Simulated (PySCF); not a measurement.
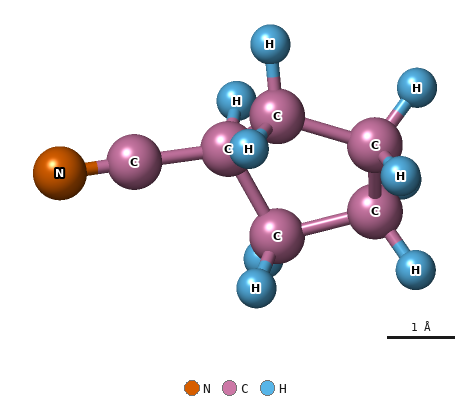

Figure 1. The input geometry (ball-and-stick view, seen at a tilt). Bond lengths as drawn: C–C 1.44 to 1.54 Å, C–H 1.09 to 1.10 Å and C–N 1.14 Å.

## Run report: C$_{6}$H$_{9}$N, NMR shielding calculation

System: C$_{6}$H$_{9}$N, SMILES N#CC1CCCC1.
Method: GIAO KT2/pcSseg-1 NMR shielding, non-relativistic, IEF-PCM chloroform (PySCF 2.14.0).

The geometry comes from this level: GFN2-xTB. Figures and captions count atoms from 1; the log counts them from 0 in places.

## Log
```
coarse grid: 13160 points
cycle   1  E = -293.7448676806  dE =  7.052e-01  |g| = 5.559e-01  |ddm| = 3.662e+00
cycle   2  E = -293.5557877917  dE =  1.891e-01  |g| = 1.055e+00  |ddm| = 1.555e+00
cycle   3  E = -293.8080889903  dE = -2.523e-01  |g| = 2.772e-01  |ddm| = 1.069e+00
cycle   4  E = -293.8257317356  dE = -1.764e-02  |g| = 6.711e-02  |ddm| = 2.426e-01
cycle   5  E = -293.8267557289  dE = -1.024e-03  |g| = 1.263e-02  |ddm| = 7.375e-02
cycle   6  E = -293.8267949542  dE = -3.923e-05  |g| = 3.334e-03  |ddm| = 1.827e-02
cycle   7  E = -293.8267979292  dE = -2.975e-06  |g| = 2.613e-04  |ddm| = 4.382e-03
final grid: 126592 points
cycle   8  E = -293.8182816320  dE = -2.659e-04  |g| = 1.343e-02  |ddm| = 6.621e-02
cycle   9  E = -293.8182422242  dE =  3.941e-05  |g| = 1.807e-02  |ddm| = 2.900e-02
cycle  10  E = -293.8183245023  dE = -8.228e-05  |g| = 2.833e-03  |ddm| = 1.754e-02
cycle  11  E = -293.8183261474  dE = -1.645e-06  |g| = 1.138e-03  |ddm| = 2.704e-03
cycle  12  E = -293.8183264015  dE = -2.541e-07  |g| = 4.402e-04  |ddm| = 1.176e-03
cycle  13  E = -293.8183264457  dE = -4.421e-08  |g| = 5.281e-05  |ddm| = 4.252e-04
cycle  14  E = -293.8183264464  dE = -7.220e-10  |g| = 1.033e-05  |ddm| = 6.457e-05
```

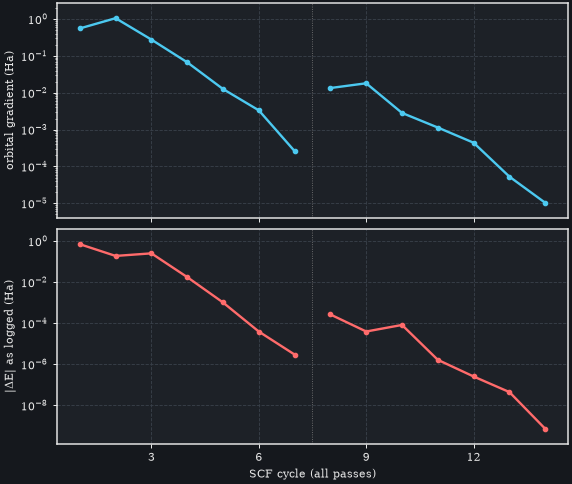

Figure 2. Convergence of the self-consistent field: orbital gradient and size of the energy change against the SCF cycle. The dotted line marks the change from a coarse to the final integration grid. The first 7 cycles use a coarse grid, the final grid takes over at cycle 8, and the field converges after 14 cycles in all.

```
converged SCF energy = -293.8183264464

GIAO shielding tensors (ppm)
atom      isotropic    diamagn.    paramagn.     s11        s22        s33       span
  0 N        6.140     343.557    -337.417   -138.399   -135.333    292.152    430.551
  1 C       66.308     258.178    -191.870    -48.161    -45.300    292.386    340.547
  2 C      155.468     251.636     -96.168    132.808    160.117    173.481     40.673
  3 C      149.799     248.358     -98.559    116.336    158.345    174.717     58.381
  4 C      159.219     248.512     -89.293    127.455    173.821    176.382     48.927
  5 C      156.043     248.730     -92.687    126.332    167.980    173.817     47.485
  6 C      147.208     248.462    -101.254    117.881    155.218    168.524     50.643
  7 H       29.083      29.894      -0.812     25.129     27.117     35.002      9.874
  8 H       29.225      29.663      -0.438     24.436     27.755     35.484     11.048
  9 H       29.783      30.919      -1.136     24.718     29.130     35.501     10.784
 10 H       29.600      29.765      -0.166     24.566     27.691     36.542     11.975
 11 H       29.696      29.658       0.038     24.440     27.766     36.883     12.444
 12 H       29.865      30.171      -0.305     24.700     27.952     36.944     12.244
 13 H       29.529      29.389       0.140     24.807     27.238     36.542     11.734
 14 H       29.947      31.070      -1.124     25.504     28.848     35.488      9.984
 15 H       29.310      29.736      -0.426     24.737     27.504     35.689     10.953
```

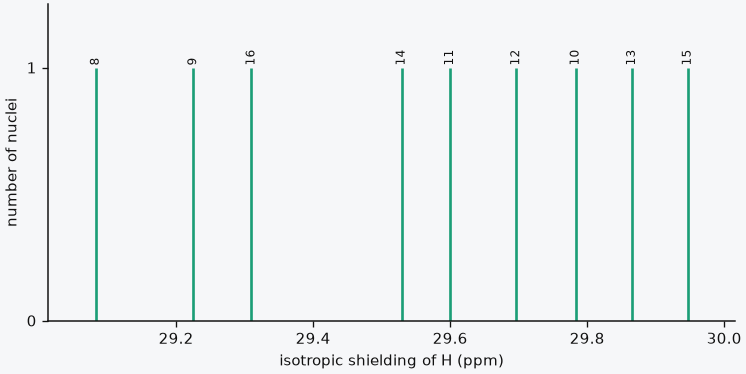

Figure 3. Isotropic shieldings of the hydrogen nuclei in this fixed geometry, labelled by atom number; shielding grows to the right, so chemical shift grows to the left. The least shielded is H8 (29.1 ppm), the most shielded H15 (29.9 ppm).

The run was set up as follows.

## Input file
```
{"job": {"xc": "KT2", "basis": "pcSseg-1", "solvent": "chloroform", "kind": "nmr", "pop": false}, "charge": 0, "multiplicity": 1}
N      3.282792     0.738240    -0.735742
C      2.273900     0.483841    -0.260960
C      0.994298     0.163719     0.311803
C     -0.072467     1.225176    -0.005717
C     -1.415043     0.482707     0.104433
C     -1.079010    -1.018942     0.147655
C      0.386611    -1.118927    -0.271606
H      1.113413     0.058163     1.396228
H     -0.009952     2.076153     0.671126
H      0.079126     1.592613    -1.022137
H     -2.049515     0.717759    -0.749128
H     -1.951405     0.781371     1.004669
H     -1.194673    -1.400978     1.163066
H     -1.726184    -1.602770    -0.504718
H      0.477954    -1.101898    -1.359240
H      0.872693    -2.019091     0.102278
```

The first line tells a small driver script what to run in PySCF; the rest is the geometry in Å.

Run as:
```bash
OMP_NUM_THREADS=1 python <driver script> task.json out
```

## Results in brief

```csv
quantity,value
outcome,converged
total energy,−293.818326 hartree
HOMO,−7.74 eV
LUMO,−0.16 eV
dipole moment,5.12 D
"isotropic shielding, N",6.1 ppm
"isotropic shielding, C",66.3 to 159.2 ppm
"isotropic shielding, H",29.1 to 29.9 ppm
hardware,"1 CPU thread, shared host"
wall time,17 s
peak memory,0.91 GiB
```

Hardware: one thread of Arm Neoverse V1. The machine was shared with other jobs.
